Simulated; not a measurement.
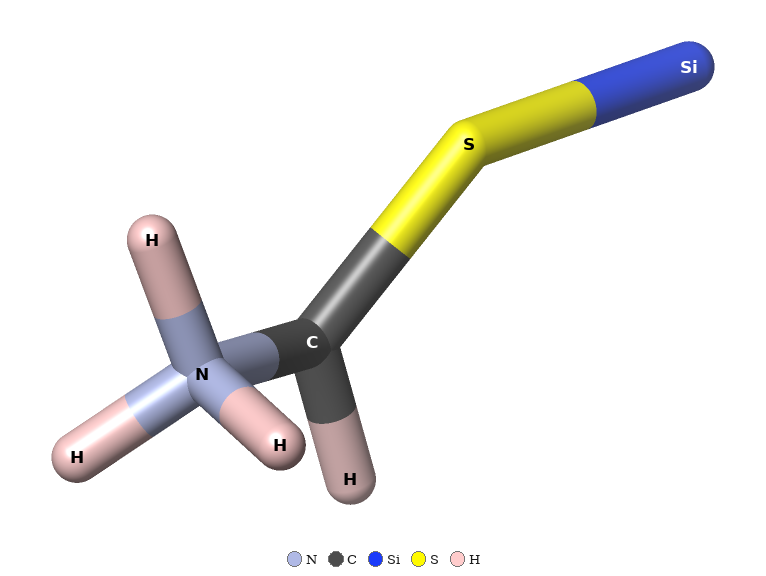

Charge +1, singlet. The computed structure is the end point of a PBE0-D4/def2-TZVP optimisation. No frequency run is at hand to confirm it as a minimum. Properties computed with RKS PBE0-D4/def2-TZVPP.

Question: What is the dispersion correction?

Answer: −13.7 kJ/mol.

Question: What is the LUMO energy (Kohn–Sham orbital)?

Answer: −7.70 eV.

Question: Estimate the HOMO energy (Kohn–Sham orbital).

Answer: −9.95 eV.

Run time: the PBE0-D4/def2-TZVPP run behind this (8 atoms in its input) took 3.1 s of wall time on 2 threads of Intel Xeon at 2.6 GHz. The host was shared, and the program was a development build.
